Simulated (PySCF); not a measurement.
**C2H3Ge: single-point calculation**

System: C2H3Ge, multiplicity 4.
Method: M06-2X/def2-SVPD, UKS (PySCF 2.14.0).

The geometry is that of the parent species in another charge or spin state. The geometry comes from this level: PBE0-D4/def2-TZVP.

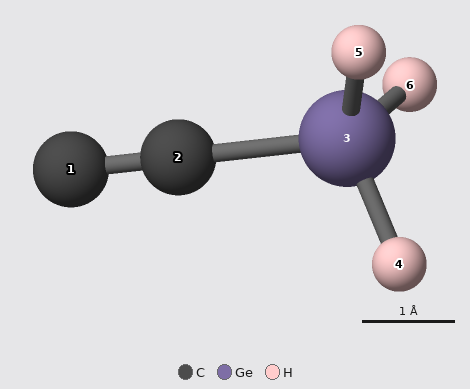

*The structure (ball-and-stick view, seen at a tilt; atoms are numbered from 1 in the order of the input). Sticks mark near contacts.*

Bond lengths as drawn: C–C 1.21 Å, C–Ge 1.90 Å and Ge–H 1.53 Å.

The input (calc.py)
```python
from pyscf import gto, dft

mol = gto.M(
    atom='''
C      2.008779    -3.767547     2.130099
C      1.048420    -1.964181     1.099065
Ge    -0.461471     0.871353    -0.524777
H     -2.800763    -0.053101    -1.957567
H      1.480978     2.002543    -2.348741
H     -1.196197     2.789992     1.514427
''',
    max_memory=1860,
    charge=0,
    verbose=3,
    unit='bohr',
    spin=3,
    basis='def2-svpd',
)

mf = dft.UKS(mol, xc='m06-2x')
mf.grids.level = 5
mf.conv_tol = 1e-10
mf.kernel()
if not mf.converged:
    mf = mf.newton().run(mf.mo_coeff, mf.mo_occ)

energy = mf.e_tot
print(f'total energy: {energy:.8f} hartree')
```

Run as:
```bash
OMP_NUM_THREADS=1 python calc.py
```

Log
```
WARN: HOMO -0.00696529242300852 >= LUMO -0.317632279320929

WARN: HOMO -0.145987781098586 >= LUMO -0.195896834341255

WARN: HOMO -0.149178990841683 >= LUMO -0.181947944557958

WARN: HOMO -0.14903128301185 >= LUMO -0.16561726553267

WARN: HOMO -0.156038841703699 >= LUMO -0.196092496420457

WARN: HOMO -0.157471825655596 >= LUMO -0.204288652401027

WARN: HOMO -0.157986928857611 >= LUMO -0.195576844937184

WARN: HOMO -0.158317520765094 >= LUMO -0.200738970844599

WARN: HOMO -0.158499060344354 >= LUMO -0.196689797206203

WARN: HOMO -0.158410276827518 >= LUMO -0.197661726136295

WARN: HOMO -0.158469924440683 >= LUMO -0.198068145104879

WARN: HOMO -0.158403102559165 >= LUMO -0.198115473718182

WARN: HOMO -0.158408691591448 >= LUMO -0.198093938838415

WARN: HOMO -0.15840896102741 >= LUMO -0.198062353855851

WARN: HOMO -0.158410684460184 >= LUMO -0.198046852142294

WARN: HOMO -0.158411147334272 >= LUMO -0.198036583278754

WARN: HOMO -0.158410929308035 >= LUMO -0.198042064464019

WARN: HOMO -0.158410867105782 >= LUMO -0.19803789013574

WARN: HOMO -0.158410815581528 >= LUMO -0.198042410580903

WARN: HOMO -0.158410902148162 >= LUMO -0.1980415135013

WARN: HOMO -0.158410941219085 >= LUMO -0.198041278995556

WARN: HOMO -0.158410745359216 >= LUMO -0.19804137869086

WARN: HOMO -0.158410889207649 >= LUMO -0.198044050545354

WARN: HOMO -0.158411157442915 >= LUMO -0.198044426143021

WARN: HOMO -0.15841097794561 >= LUMO -0.198043871945873

WARN: HOMO -0.158413171045842 >= LUMO -0.198048441989688

WARN: HOMO -0.158428020066602 >= LUMO -0.198058553116562

WARN: HOMO -0.158425129033443 >= LUMO -0.198058129181069

WARN: HOMO -0.158453166450334 >= LUMO -0.19807753125511

WARN: HOMO -0.158432872832815 >= LUMO -0.198077093355653

WARN: HOMO -0.158951507323065 >= LUMO -0.198112130331997

WARN: HOMO -0.158963424231857 >= LUMO -0.198113783025916

WARN: HOMO -0.15890892508057 >= LUMO -0.198107776370358

WARN: HOMO -0.158715083128506 >= LUMO -0.198097372967098

WARN: HOMO -0.158522920161111 >= LUMO -0.19807613714997

WARN: HOMO -0.158543366853828 >= LUMO -0.198084509365748

WARN: HOMO -0.158437128766077 >= LUMO -0.198077441155643

WARN: HOMO -0.158468963643085 >= LUMO -0.198079634079196

WARN: HOMO -0.158436384977718 >= LUMO -0.198075286678938

WARN: HOMO -0.158429581274226 >= LUMO -0.198076562020292

WARN: HOMO -0.158455698167511 >= LUMO -0.198071358819573

WARN: HOMO -0.158445651530537 >= LUMO -0.198068168025627

WARN: HOMO -0.158439995481456 >= LUMO -0.198063572545144

WARN: HOMO -0.158424917509627 >= LUMO -0.198057647793955

WARN: HOMO -0.158419391298246 >= LUMO -0.198059073499693

WARN: HOMO -0.158413327779944 >= LUMO -0.198055337939324

WARN: HOMO -0.158410719717411 >= LUMO -0.198053419753829

WARN: HOMO -0.158406838166668 >= LUMO -0.198052554243101

WARN: HOMO -0.158405399665166 >= LUMO -0.198053281296621

WARN: HOMO -0.158405070226135 >= LUMO -0.198053079478401

SCF not converged.
SCF energy = -2154.27958547277 after 50 cycles  <S^2> = 3.7626713  2S+1 = 4.0063306

WARN: HOMO -0.158407236985691 >= LUMO -0.198053603816922

WARN: HOMO -0.15840707307470253 > LUMO -0.19805348867890757 was found in the canonicalized orbitals.

converged SCF energy = -2154.27958547276  <S^2> = 3.7626713  2S+1 = 4.0063306
total energy: -2154.27958547 hartree
```

Summary

- outcome: converged
- total energy: −2154.279585 hartree
- basis functions: 102
- ⟨S²⟩: 3.763
- dipole moment: 0.37 D
- hardware: 1 thread of Arm Neoverse V2, 24 GiB of memory available, shared host
- wall time: 4.5 min
- peak memory: 0.85 GiB
